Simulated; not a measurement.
# SiH₄ (singlet): inputs that go wrong at distance Si1–H5 = 3.232 Å

2 inputs are run for SiH₄ (singlet) as typed; the log has to tell whether the result can be used and what must change.

The runs use an electronic-structure code, Gaussian basis; the settings change from run to run.

### Step 1. What is computed

The geometry derives from a PBE0/def2-TZVP stationary point (not a proven minimum). One bond is set to the value named and the two fragments are kept rigid.

5 atoms, charge 0, spin multiplicity 1.

Atoms are counted from 1 here; the program's logs count them from 0.

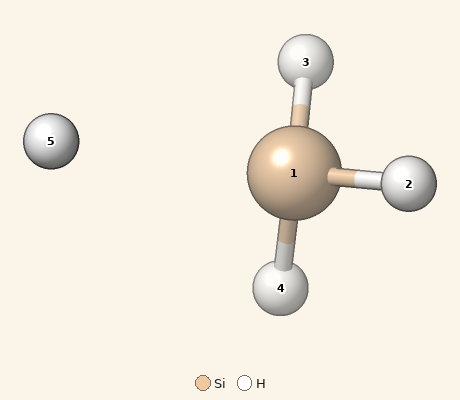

The structure; silicon light orange, hydrogen white; atoms are numbered from 1 in the order of the file.

As a file:

```xyz
5
charge 0, multiplicity 1
Si   -0.03171    0.03176    0.03151
H     0.82414    0.89051    0.88834
H    -0.89126   -0.82266    0.88896
H    -0.88644    0.88730   -0.82964
H     1.83709   -1.84014   -1.82574
```

### Step 2. Input 1

in.yaml

```yaml
crystal:
  periodic: [false, false, false]
  atoms:
    - {symbol: Si, position_ang: [-0.031709, 0.031761, 0.031513]}
    - {symbol: H, position_ang: [0.824141, 0.890506, 0.888343]}
    - {symbol: H, position_ang: [-0.891260, -0.822663, 0.888958]}
    - {symbol: H, position_ang: [-0.886438, 0.887296, -0.829637]}
    - {symbol: H, position_ang: [1.837092, -1.840141, -1.825740]}
basis:
  gaussian: {orbitals: "6-31G*"}
magnetization: {spin_polarized: false, initial_magnetization: 1}
correlation: {method: fic_mrcisd_q_relaxed, electrons: valence, active_space: {window: {electrons: 2, orbitals: 7}}}
```

Launch:

```bash
> dft run in.yaml --threads 1 --pin off --events-out ev --progress --plain --max-ram 2393MiB
```

Standard output:

```text
Error: a molecule whose nuclei and cores have a total charge of 18 cannot have a net charge of 0 together with 1 unpaired electrons
```

It took 0.03 s on 1 thread of Intel Xeon 6975P-C, shared host.

Diagnosis: The run was refused. The number of unpaired electrons doesn't fit the electron count. Fix: make charge and initial_magnetization agree.

### Step 3. Input 2

in.yaml

```yaml
crystal:
  periodic: [false, false, false]
  atoms:
    - {symbol: Si, position_ang: [-0.031709, 0.031761, 0.031513]}
    - {symbol: H, position_ang: [0.824141, 0.890506, 0.888343]}
    - {symbol: H, position_ang: [-0.891260, -0.822663, 0.888958]}
    - {symbol: H, position_ang: [-0.886438, 0.887296, -0.829637]}
    - {symbol: H, position_ang: [1.837092, -1.840141, -1.825740]}
basis:
  gaussian: {orbitals: cc-pVDZ}
magnetization: {spin_polarized: true, initial_magnetization: 0}
hamiltonian: {xc: {name: PBE0}}
correlation: {method: bccd, electrons: outside_noble_gas, diis_vectors: 2}
scf: {max_iter: 3}
output: {forces: true}
```

Launched as before.

Standard output:

```text
Error: invalid value for `basis.gaussian`: such a run doesn't read scf.max_iter; remove what it names
```

It took 0.03 s on 1 thread of Intel Xeon 6975P-C, shared host.

What is wrong: The run was refused. The input holds a key that the program doesn't read here. Cure: remove it or spell it as the reference does.

### Step 4. Summary

| input | level | ended | cause | time |
| --- | --- | --- | --- | --- |
| 1 | MRCISD+Q(relaxed)(2,7)/6-31G* | refused | the number of unpaired electrons doesn't fit the electron count | 0.03 s |
| 2 | BCCD/cc-pVDZ | refused | the input holds a key that the program doesn't read here | 0.03 s |

2 refused.
